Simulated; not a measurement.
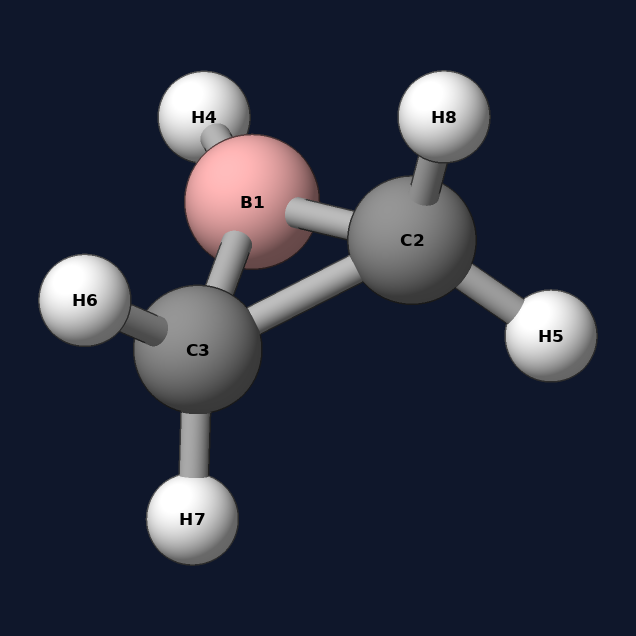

The questions are on Mulliken charges. The computed structure is the end point of a PBE-D4/def2-SVP optimisation. No frequency run is at hand to confirm it as a minimum. Properties computed with RKS PBE-D4/def2-SVP.

> Which atom carries the highest charge (most positive or least negative)?

H5, H6, H7, H8 (0.06 e).

> And the lowest?

C2, C3 (−0.10 e).

List the Mulliken charges.

```csv
atom,value (e)
B1,−0.06
C2,−0.10
C3,−0.10
H4,0.03
H5,0.06
H6,0.06
H7,0.06
H8,0.06
```

Mulliken values depend strongly on the basis set and can even reverse the polarity of a bond.

Cost: the run behind this (8 atoms in its input) took 13 s of wall time on 2 threads of Arm Neoverse V2. The host was shared, so the time is rough. The program was a development build.
